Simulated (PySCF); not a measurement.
**RuSOH: relaxation and vibrations of the doublet**

Where does doublet RuSOH go from a linear start, is the end point a minimum, and what are its modes, charges and moments?

Program: PySCF 2.14.0. Level of theory: PBE0, basis Ru def2-SVP with ECP28, S def2-SVP, O def2-SVP, H def2-SVP, scalar-relativistic core potentials, no spin–orbit coupling, density fitting. These are calculated values, not measurements.

## 1. The starting structure

4 atoms, charge 0, spin multiplicity 2.

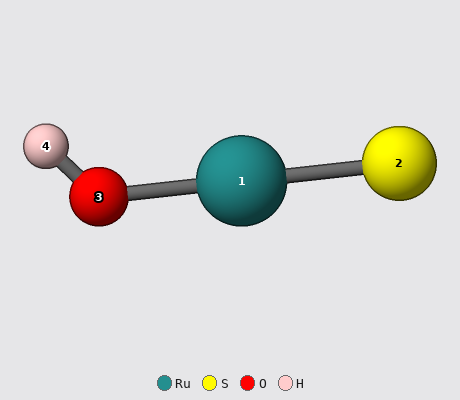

Start geometry, drawn with ruthenium teal, sulfur yellow, oxygen red, hydrogen pink; atoms are numbered from 1 in the order of the file.

Coordinates in bohr (charge 0 multiplicity 2):
```
Ru    0.0093    0.0000    0.4248
S     0.0093    0.0000   -3.5059
O     0.0093    0.0000    3.9775
H    -1.3804    0.0000    5.1436
```

## 2. Relaxation: linear start, doublet

The steps below are one call of a driver around PySCF. For each, scf.py gives the equivalent set-up of the SCF; relaxations use the driver's own optimiser. Before each start the driver seeks the lowest SCF state from one or more starting densities and follows internal instabilities, so scf.py alone need not reach the same state.

The program finds Cs symmetry in the start, which this walk keeps. The walk stops when the largest gradient is under 0.0003 Eh/bohr and the energy has settled too.

Input file scf.py:

```python
from pyscf import gto, scf, dft
mol = gto.M(atom='''
Ru     0.004912     0.000000     0.224781
S      0.004912     0.000000    -1.855219
O      0.004912     0.000000     2.104781
H     -0.730488     0.000000     2.721881''',
    basis={'Ru': 'def2-SVP', 'S': 'def2-SVP', 'O': 'def2-SVP', 'H': 'def2-SVP'},
    ecp={'Ru': 'def2-SVP'},
    charge=0, spin=1)
mf = dft.UKS(mol, xc='PBE0')
mf.grids.atom_grid = (50, 194)
aux = {'Ru': 'def2-universal-JKFIT', 'S': 'def2-universal-JKFIT', 'O': 'def2-universal-JKFIT', 'H': 'def2-universal-JKFIT'}
mf = mf.density_fit(auxbasis=aux)
mf.kernel()
```

Steps of the walk:

```csv
step,energy (Eh),change (kJ/mol),largest symmetric gradient (Eh/bohr)
0,-568.442601,0.00,0.01090
1,-568.443336,-1.93,0.00790
2,-568.445819,-8.45,0.02163
3,-568.446995,-11.54,0.00864
4,-568.447405,-12.61,0.00501
5,-568.447520,-12.92,0.00253
6,-568.447573,-13.05,0.00362
7,-568.447835,-13.74,0.00876
8,-568.448037,-14.27,0.00451
9,-568.448200,-14.70,0.00295
10,-568.448222,-14.76,0.00591
11,-568.448261,-14.86,0.00270
12,-568.448275,-14.90,0.00218
13,-568.448290,-14.94,0.00086
14,-568.448293,-14.95,0.00013
```

The walk ran for 16 s (4 threads, shared host).

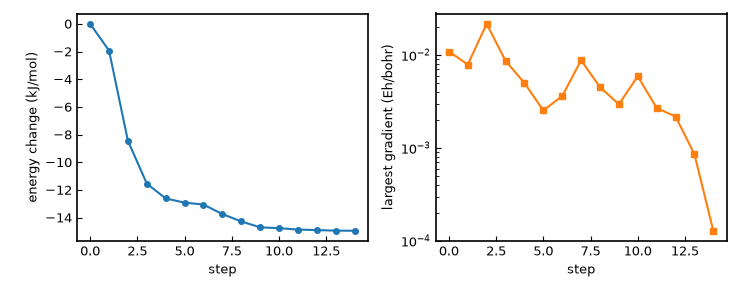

How energy and gradient fall.

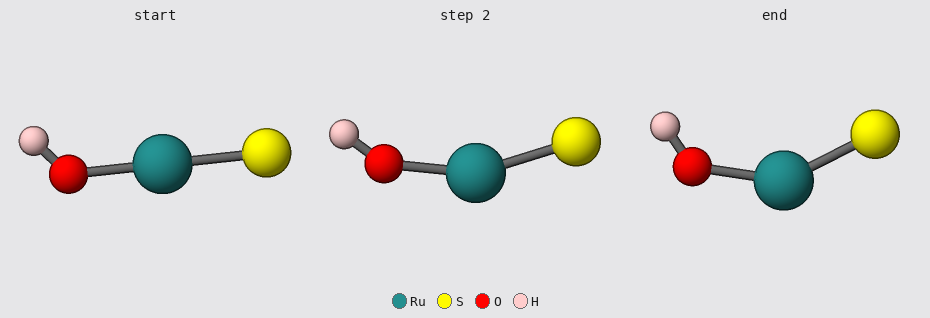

Start and end of the relaxation, with a step between.

End point (Cs, 14 steps, 14.9 kJ/mol gained): O–H 0.965 Å, Ru–O 1.837 Å, Ru–S 2.040 Å; H–O–Ru 132.6°, O–Ru–S 144.5°.

## 3. Vibrations and properties at this point

The point is checked on the finer grid, and tightened if its gradient asks for it. The Hessian and the dipole derivatives come from central differences of analytic gradients, with steps of 0.01 bohr.

Changes to scf.py since step 2:

```diff
@@ -3,4 +3,4 @@
-Ru     0.004912     0.000000     0.224781
-S      0.004912     0.000000    -1.855219
-O      0.004912     0.000000     2.104781
-H     -0.730488     0.000000     2.721881''',
+Ru     0.211870     0.000000     0.201294
+S     -0.510835     0.000000    -1.706736
+O     -0.257709     0.000000     1.976874
+H     -1.111023     0.000000     2.426891''',
@@ -11 +11 @@
-mf.grids.atom_grid = (50, 194)
+mf.grids.atom_grid = (75, 302)
```

The driver hands on the density of the step before, so the log starts near convergence.

Log of the central SCF (cycles and frontier levels):

```text
init E= -568.44825848508
[... the frontier-level lines of each cycle are left out ...]
cycle= 1 E= -568.448258375722  delta_E= 1.09e-07  |g|= 0.000465  |ddm|= 0.000508
cycle= 2 E= -568.448256404638  delta_E= 1.97e-06  |g|= 0.00197  |ddm|= 0.00212
cycle= 3 E= -568.448258492807  delta_E= -2.09e-06  |g|= 2.88e-05  |ddm|= 0.00171
cycle= 4 E= -568.448258493301  delta_E= -4.94e-10  |g|= 7.79e-06  |ddm|= 2.68e-05
cycle= 5 E= -568.448258494164  delta_E= -8.63e-10  |g|= 6.99e-06  |ddm|= 0.000108
cycle= 6 E= -568.44825849623  delta_E= -2.07e-09  |g|= 4.12e-06  |ddm|= 0.000369
cycle= 7 E= -568.448258496839  delta_E= -6.09e-10  |g|= 3.3e-06  |ddm|= 0.000155
cycle= 8 E= -568.448258497336  delta_E= -4.97e-10  |g|= 2.63e-06  |ddm|= 0.000175
cycle= 9 E= -568.448258497575  delta_E= -2.39e-10  |g|= 1.57e-06  |ddm|= 0.000133
cycle= 10 E= -568.448258497674  delta_E= -9.89e-11  |g|= 1.08e-06  |ddm|= 9.19e-05
Extra cycle  E= -568.448258497678  delta_E= -4.55e-12  |g|= 1.96e-06  |ddm|= 6.99e-06
converged SCF energy = -568.448258497678  <S^2> = 1.3082324  2S+1 = 2.4965836
```

The whole step took 30 s.

Geometry: Cs; O–H 0.965 Å, Ru–O 1.837 Å, Ru–S 2.040 Å; H–O–Ru 132.6°, O–Ru–S 144.4°.

Harmonic modes (main isotopes):

```csv
symmetry,ω (cm⁻¹),IR (km/mol),μ (u)
a',64,4.7,6.65
a'',252,134,1.25
a',536,5.4,11.11
a',603,228,1.50
a',701,76.9,4.66
a',3892,259,1.07
```

No imaginary mode, so this is a minimum.

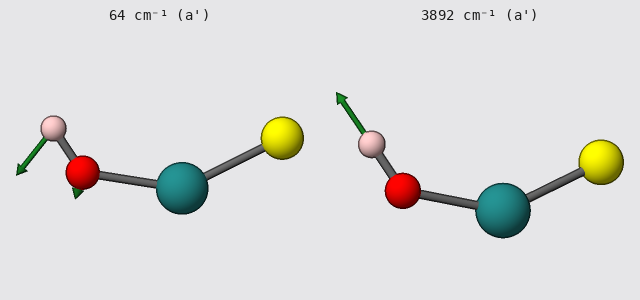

Displacements of 2 of the modes, as arrows (one member where a mode is degenerate).

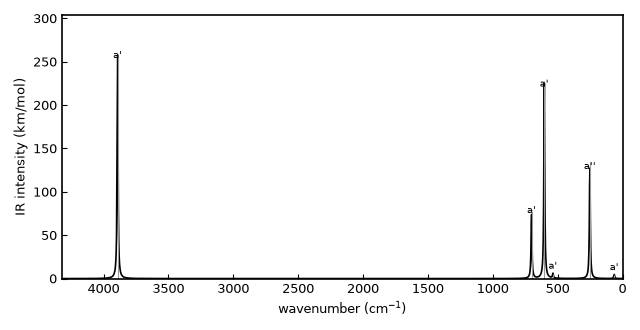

The harmonic infrared spectrum (widths in cm⁻¹). Lines are broadened to a width of 8 cm⁻¹ (Lorentzian).

Constants and moments:

- Dipole moment: 1.67 D
- Highest occupied level: -6.49 eV
- Lowest empty level: -3.68 eV
- Rotational constants: 1.376, 0.09994, 0.09317 cm⁻¹
- Zero-point energy: 36.2 kJ/mol
- Principal polarisabilities: 40.7, 43.7, 80.5 bohr³
- Atomisation energy without zero-point energy: 1089 kJ/mol
- Principal traceless quadrupole moments about the centre of mass: -4.25, -2.94, 7.19 D Å
- Entropy at 298.15 K and 1 bar (electronic part: spin only): 309.9 J/(mol K)
- Heat capacity Cp at 298.15 K: 61.5 J/(mol K)
- Enthalpy at 298.15 K above 0 K: 14.54 kJ/mol
- Rotational symmetry number: 1
- Spin squared ⟨S²⟩: 1.308

Charges (e) and bond orders:

| atom | Mulliken | Löwdin | polar tensor | spin (Mulliken) | Mayer order to Ru1 |
| --- | --- | --- | --- | --- | --- |
| Ru1 | 0.34 | -0.32 | 1.05 | 0.94 | – |
| S2 | -0.10 | 0.31 | -0.54 | 0.13 | 2.47 |
| O3 | -0.46 | -0.10 | -0.87 | -0.08 | 1.09 |
| H4 | 0.23 | 0.11 | 0.36 | 0.01 | 0.02 |

Outer orbital energies (eV). α occupied: -11.17, -10.50, -10.00, -9.01, -8.68, -7.14, -6.93, -6.73; empty: -3.21, -3.05, -0.22, 0.70. β occupied: -14.99, -10.97, -10.94, -9.62, -8.51, -8.49, -6.69, -6.49; empty: -3.68, -3.12, -2.76, 0.32.

Mulliken populations on Ru1 (outside its core potential): s 2.50, p 6.39, d 6.76, f 0.01.

## 4. What came out

| quantity | value |
| --- | --- |
| minimum | doublet, Cs |
| geometry | O–H 0.965 Å, Ru–O 1.837 Å, Ru–S 2.040 Å; H–O–Ru 132.6°, O–Ru–S 144.4° |
| wavenumbers (cm⁻¹) | 64 (a'), 252 (a''), 536 (a'), 603 (a'), 701 (a'), 3892 (a') |
| dipole moment | 1.67 D |
| highest occupied, lowest empty level (either spin) | -6.49, -3.68 eV |
| polar-tensor charge of Ru1 | +1.05 e |
| zero-point energy | 36.2 kJ/mol |
| entropy at 298.15 K | 309.9 J/(mol K) |
| atomisation energy (no zero-point energy) | 1089 kJ/mol |
| ⟨S²⟩ | 1.308 |

What this shows: The linear start keeps its Cs symmetry and ends in a minimum. The determinant is spin-contaminated (⟨S²⟩ = 1.31 against 0.75), so it is no pure spin state. The strongest infrared band lies at 3892 cm⁻¹ (a'). Most of the spin sits on Ru1 (Mulliken spin 0.94, against 1 for the whole molecule). Other starts or spin states, not run here, may lie lower. The determinant is spin-contaminated (⟨S²⟩ = 1.31, pure value 0.75). The soft modes, below some 90 cm⁻¹, carry numerical noise of tens of cm⁻¹, and the entropy with them. Open d and f shells are described by one determinant, and the ground state may have another occupation or spin.

The search up to here took 56 s.
